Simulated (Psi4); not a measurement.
**Single-point calculation, with input and output: CH4OSi**

The run: single-point calculation of CH4OSi, SMILES CO[SiH]. Method and program: B3LYP/def2-SVP, RKS (Psi4 1.11).

The geometry comes from this level: PBE0-D4/def2-TZVP.

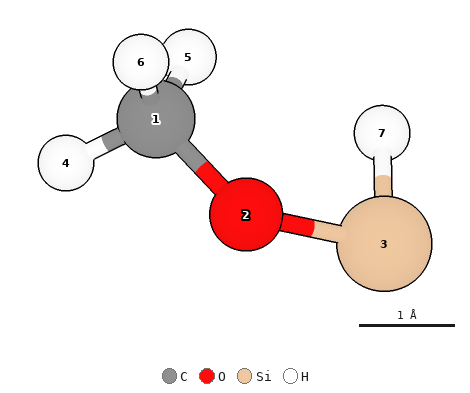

**Figure 1.** The structure as given in the input (ball-and-stick view, seen at a tilt; atoms are numbered from 1 in the order of the input). Bond lengths as drawn: C–H 1.09 to 1.10 Å, C–O 1.41 Å, H–Si 1.55 Å and O–Si 1.64 Å.

Summary

```tsv
quantity	value
outcome	converged
total energy	−405.041411 hartree
basis functions	66
HOMO	−6.23 eV
LUMO	−1.96 eV
dipole moment	1.75 D
hardware	1 thread of Intel Xeon (Granite Rapids), 12 GiB of memory available, shared host
wall time	7.5 s
peak memory	0.9 GiB
```

Input (ch4osi.dat)
```
memory 1600 MB

molecule {
  0 1
  C     -0.96829567     0.91746203    -0.63967229
  O     -0.83752662    -0.84376271     1.35606747
  Si     1.50592275    -2.62161705     2.32417416
  H     -2.44984095     0.34166248    -1.95681140
  H      0.83866045     1.03462505    -1.64160508
  H     -1.45376631     2.77317309     0.12358809
  H      3.48030860    -1.73023324     0.34789858
  units bohr
  symmetry c1
}

set basis def2-SVP
set puream true
set scf_type df
set dft_radial_points 99
set dft_spherical_points 590
set df_basis_scf cc-pvtz-jkfit

e, wfn = energy('b3lyp', return_wfn=True)
print_variables()
```

Launch command:
```bash
psi4 -n 1 ch4osi.dat ch4osi.out
```

What the program printed
```
Psi4 1.11 release

   => Loading Basis Set <=

    Name: DEF2-SVP
    Role: ORBITAL
    Keyword: BASIS

         ---------------------------------------------------------
                                   SCF
                              RKS Reference
                        1 Threads,   1525 MiB Core
         ---------------------------------------------------------

  ==> Geometry <==

    Molecular point group: c1
    Full point group: C1

    Geometry (in Bohr), charge = 0, multiplicity = 1:

       Center              X                  Y                   Z               Mass
    ------------   -----------------  -----------------  -----------------  -----------------
         C           -1.260513493259     2.140614622910    -1.904372202200    12.000000000000
         O           -1.129744443259     0.379389882910     0.091367557800    15.994914619570
         SI           1.213704926741    -1.398464457090     1.059474247800    27.976926534650
         H           -2.742058773259     1.564815072910    -3.221511312200     1.007825032230
         H            0.546442626741     2.257777642910    -2.906304992200     1.007825032230
         H           -1.745984133259     3.996325682910    -1.141111822200     1.007825032230
         H            3.188090776741    -0.507080647090    -0.916801332200     1.007825032230

  Running in c1 symmetry.

  Rotational constants: A =      1.64706  B =      0.19858  C =      0.18332 [cm^-1]
  Rotational constants: A =  49377.58231  B =   5953.28820  C =   5495.89662 [MHz]
  Nuclear repulsion =  101.069904561138330

  Charge       = 0
  Multiplicity = 1
  Electrons    = 32
  Nalpha       = 16
  Nbeta        = 16

  ==> Algorithm <==

  SCF Algorithm Type is DF.
  DIIS enabled.
  MOM disabled.
  Fractional occupation disabled.
  Guess Type is SAD.
  Energy threshold   = 1.00e-06
  Density threshold  = 1.00e-06
  Integral threshold = 1.00e-12

  ==> Primary Basis <==

  Basis Set: DEF2-SVP
    Blend: DEF2-SVP
    Number of shells: 32
    Number of basis functions: 66
    Number of Cartesian functions: 69
    Spherical Harmonics?: true
    Max angular momentum: 2

  ==> DFT Potential <==

   => LibXC <=

    Version 7.1.2

   => Composite Functional: B3LYP <=

    B3LYP Hyb-GGA Exchange-Correlation Functional

    Deriv               =              1
    GGA                 =           TRUE
    Meta                =          FALSE

    Exchange Hybrid     =           TRUE
    MP2 Hybrid          =          FALSE

   => Exchange Functionals <=

    0.0800   Slater exchange
    0.7200         Becke 88

   => Exact (HF) Exchange <=

    0.2000               HF

   => Correlation Functionals <=

    0.1900   Vosko, Wilk & Nusair (VWN5_RPA)
    0.8100   Lee, Yang & Parr

   => LibXC Density Thresholds  <==

    XC_HYB_GGA_XC_B3LYP:  1.00E-15

   => Molecular Quadrature <=

    Radial Scheme          =       TREUTLER
    Pruning Scheme         =           NONE
    Nuclear Scheme         =       TREUTLER

    Blocking Scheme        =         OCTREE
    BS radius alpha        =              1
    Pruning alpha          =              1
    Radial Points          =             99
    Spherical Points       =            590
    Total Points           =         388248
    Total Blocks           =           2790
    Max Points             =            256
    Max Functions          =             65
    Weights Tolerance      =       1.00E-15

   => Loading Basis Set <=

    Name: CC-PVTZ-JKFIT
    Role: JKFIT
    Keyword: DF_BASIS_SCF

  ==> Integral Setup <==

  DFHelper Memory: AOs need 0.015 GiB; user supplied 0.479 GiB.
  SCF_SUBTYPE=INCORE selected. In-core MEM_DF algorithm will be used.
  Using in-core AOs.

  ==> MemDFJK: Density-Fitted J/K Matrices <==

    J tasked:                   Yes
    K tasked:                   Yes
    wK tasked:                   No
    Memory [MiB]:               490
    Algorithm:                 Core
    Schwarz Cutoff:           1E-12
    Mask sparsity (%):       0.5510
    Fitting Condition:        1E-10

   => Auxiliary Basis Set <=

  Basis Set: CC-PVTZ-JKFIT
    Blend: CC-PVTZ-JKFIT
    Number of shells: 127
    Number of basis functions: 399
    Number of Cartesian functions: 477
    Spherical Harmonics?: true
    Max angular momentum: 4

  Cached 100.0% of DFT collocation blocks in 0.639 [GiB].

  Minimum eigenvalue in the overlap matrix is 1.0926560689E-02.
  Reciprocal condition number of the overlap matrix is 2.1191721502E-03.
    Using symmetric orthogonalization.

  ==> Pre-Iterations <==

  SCF Guess: Superposition of Atomic Densities via on-the-fly atomic UHF (no occupation information).

   -------------------------
    Irrep   Nso     Nmo
   -------------------------
     A         66      66
   -------------------------
    Total      66      66
   -------------------------

  ==> Iterations <==

                           Total Energy        Delta E     RMS |[F,P]|

   @DF-RKS iter SAD:  -404.48741196477079   -4.04487e+02   0.00000e+00
   @DF-RKS iter   1:  -404.84797624846505   -3.60564e-01   9.62791e-03 DIIS/ADIIS
   @DF-RKS iter   2:  -404.20894882874586    6.39027e-01   2.01704e-02 DIIS/ADIIS
   @DF-RKS iter   3:  -405.02571460634232   -8.16766e-01   2.67601e-03 DIIS/ADIIS
   @DF-RKS iter   4:  -405.03934009557537   -1.36255e-02   1.03776e-03 DIIS/ADIIS
   @DF-RKS iter   5:  -405.04130727034521   -1.96717e-03   2.02794e-04 DIIS/ADIIS
   @DF-RKS iter   6:  -405.04140931671299   -1.02046e-04   2.82172e-05 DIIS
   @DF-RKS iter   7:  -405.04141119905330   -1.88234e-06   4.24978e-06 DIIS
   @DF-RKS iter   8:  -405.04141125175789   -5.27046e-08   8.50961e-07 DIIS
  Energy and wave function converged.

  ==> Post-Iterations <==

   Electrons on quadrature grid:
      Ntotal   =   32.0000003773 ; deviation = 3.773e-07

    Orbital Energies [Eh]
    ---------------------

    Doubly Occupied:

       1A    -66.126046     2A    -19.151741     3A    -10.244449
       4A     -5.292870     5A     -3.657765     6A     -3.654216
       7A     -3.649042     8A     -1.016200     9A     -0.695209
      10A     -0.533968    11A     -0.465598    12A     -0.464319
      13A     -0.403818    14A     -0.322685    15A     -0.319064
      16A     -0.228934

    Virtual:

      17A     -0.072176    18A      0.029436    19A      0.074725
      20A      0.097585    21A      0.126980    22A      0.138450
      23A      0.174088    24A      0.196720    25A      0.356074
      26A      0.376518    27A      0.408181    28A      0.435017
      29A      0.452447    30A      0.474536    31A      0.491819
      32A      0.522647    33A      0.544922    34A      0.612210
      35A      0.638322    36A      0.651011    37A      0.654242
      38A      0.696817    39A      0.776289    40A      0.875958
      41A      0.972047    42A      1.049321    43A      1.169623
      44A      1.313340    45A      1.408193    46A      1.451130
      47A      1.509998    48A      1.548614    49A      1.640975
      50A      1.710231    51A      1.735526    52A      1.794886
      53A      1.858685    54A      1.959926    55A      2.050529
      56A      2.178143    57A      2.309358    58A      2.330157
      59A      2.641145    60A      2.655058    61A      2.789067
      62A      2.849046    63A      2.852445    64A      2.995087
      65A      3.200387    66A      3.308280

    Final Occupation by Irrep:
              A
    DOCC [    16 ]
    NA   [    16 ]
    NB   [    16 ]

  @DF-RKS Final Energy:  -405.04141125175789

   => Energetics <=

    Nuclear Repulsion Energy =            101.0699045611383298
    One-Electron Energy =                -758.7572990812143416
    Two-Electron Energy =                 282.0328751787465080
    DFT Exchange-Correlation Energy =     -29.3868919104283215
    Empirical Dispersion Energy =           0.0000000000000000
    VV10 Nonlocal Energy =                  0.0000000000000000
    Total Energy =                       -405.0414112517578928

Computation Completed

Properties will be evaluated at   0.000000,   0.000000,   0.000000 [a0]

Properties computed using the SCF density matrix

 Multipole Moments:

 ------------------------------------------------------------------------------------
     Multipole            Electronic (a.u.)      Nuclear  (a.u.)        Total (a.u.)
 ------------------------------------------------------------------------------------

 L = 1.  Multiply by 2.5417464519 to convert [e a0] to [Debye]
 Dipole X            :          0.3039017           -0.3626770           -0.0587754
 Dipole Y            :         -3.1524340            3.6121422            0.4597081
 Dipole Z            :          3.5392565           -4.0483827           -0.5091262
 Magnitude           :                                                    0.6884734

 ------------------------------------------------------------------------------------

	total time  =          6 seconds =       0.10 minutes

  Variable Map:
  ----------------------------------------------------------------------------
  "CURRENT ENERGY"              =>    -405.041411251758
  "CURRENT REFERENCE ENERGY"    =>    -405.041411251758
  "DD SOLVATION ENERGY"         =>       0.000000000000
  "DFT FUNCTIONAL TOTAL ENERGY" =>    -405.041411251758
  "DFT TOTAL ENERGY"            =>    -405.041411251758
  "DFT VV10 ENERGY"             =>       0.000000000000
  "DFT XC ENERGY"               =>     -29.386891910428
  "GRID ELECTRONS ALPHA"        =>      16.000000188671
  "GRID ELECTRONS BETA"         =>      16.000000188671
  "GRID ELECTRONS TOTAL"        =>      32.000000377343
  "NUCLEAR REPULSION ENERGY"    =>     101.069904561138
  "ONE-ELECTRON ENERGY"         =>    -758.757299081214
  "PCM POLARIZATION ENERGY"     =>       0.000000000000
  "PE ENERGY"                   =>       0.000000000000
  "SCF ITERATION ENERGY"        =>    -405.041411251758
  "SCF ITERATIONS"              =>       8.000000000000
  "SCF TOTAL ENERGY"            =>    -405.041411251758
  "TWO-ELECTRON ENERGY"         =>     282.032875178747
  "XC GRID RADIAL POINTS"       =>      99.000000000000
  "XC GRID SPHERICAL POINTS"    =>     590.000000000000
  "XC GRID TOTAL POINTS"        =>  388248.000000000000

  Array Variable Map:
  ----------------------------------------------------------------------------
  "CURRENT DIPOLE"              =>      -0.058775369506 ... -0.509126221544 1 by 3
  "SCF DIPOLE"                  =>      -0.058775369506 ... -0.509126221544 1 by 3
  "SCF TOTAL ENERGIES"          =>    -404.487411964771 ... -405.041411251758 1 by 9

    Psi4 run time: 0:00:06.21
```

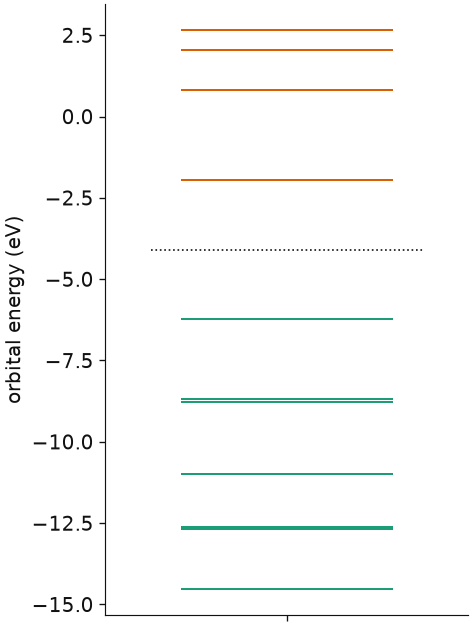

**Figure 2.** Orbital energies near the frontier; the dotted line parts filled from empty levels, and levels within 0.02 eV of each other stand side by side. Highest filled −6.23 eV, lowest empty −1.96 eV, 4.27 eV apart.
